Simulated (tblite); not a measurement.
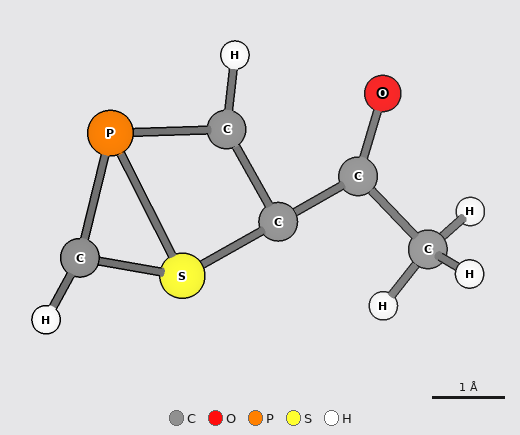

Starting structure of C5H5OPS. Style: ball-and-stick. Shown at a tilt.

These are results of GFN2-xTB geometry optimisation, gas phase (tblite), not measurements.

```xyz
13

C    -2.0494    1.1798    0.5740
C    -1.1920   -0.0788    0.5478
O    -1.7006   -1.0552    1.0843
C     0.0576    0.1688   -0.0861
C     0.6413   -1.2612    0.0958
P     2.3247   -1.7168   -0.5364
C     3.0102   -0.2188   -1.2951
S     1.5656    0.4607   -0.8386
H    -1.8575    1.6671   -0.3810
H    -3.1125    0.8301    0.6804
H    -1.6902    1.7770    1.4079
H     0.3696   -2.1979    0.4931
H     3.6290    0.4458   -1.7638
```

What does the optimiser find from here?

The energy falls by 705.0 kJ/mol in 85 geometry steps. S8 moves most after the best rigid fit: 0.74 Å. By element the largest moves are S 0.74 Å, H 0.71 Å, C 0.69 Å, P 0.18 Å, O 0.14 Å. Among the contacts that change: P6–S8 2.326 → 2.946 Å, C5–S8 2.166 → 2.624 Å, C4–C5 1.555 → 1.368 Å, P6–C7 1.814 → 1.712 Å. Among the angles between lasting bonds that change: C2–C4–S8 179.6° → 121.2°, C4–S8–C7 144.9° → 94.8°, P6–C7–H13 163.3° → 124.7°. Among other motions, torsion angles change about C1–C2 by about 25°. Cost: 0.48 s on 1 thread of Arm Neoverse V2 (shared host).

Step by step:

```tsv
step	E − E(0), kJ/mol
0	0.00
1	-287.37
2	-477.04
3	-543.25
4	-592.09
5	-635.37
6	-654.80
7	-664.21
8	-669.10
9	-673.36
10	-675.84
14	-685.84
18	-695.94
22	-702.11
26	-703.64
30	-703.73
34	-703.78
38	-703.92
42	-704.21
46	-704.44
49	-704.58
53	-704.68
57	-704.76
61	-704.83
65	-704.85
69	-704.86
73	-704.86
77	-704.88
81	-704.92
85	-704.95
```

Final geometry:

```xyz
13

C    -1.7742    1.1898    0.4353
C    -1.2012   -0.1993    0.5497
O    -1.8081   -1.1255    1.0383
C     0.1631   -0.3749    0.0261
C     0.8353   -1.5660    0.0511
P     2.4603   -1.6271   -0.6116
C     2.4286    0.0343   -1.0235
S     1.0302    0.9477   -0.6744
H    -1.8073    1.4932   -0.6091
H    -2.7786    1.2048    0.8495
H    -1.1461    1.8962    0.9745
H     0.3557   -2.4363    0.4723
H     3.2381    0.5637   -1.4959
```

The end point in the same view:

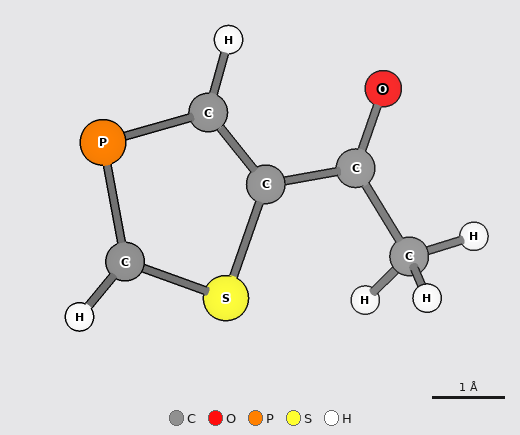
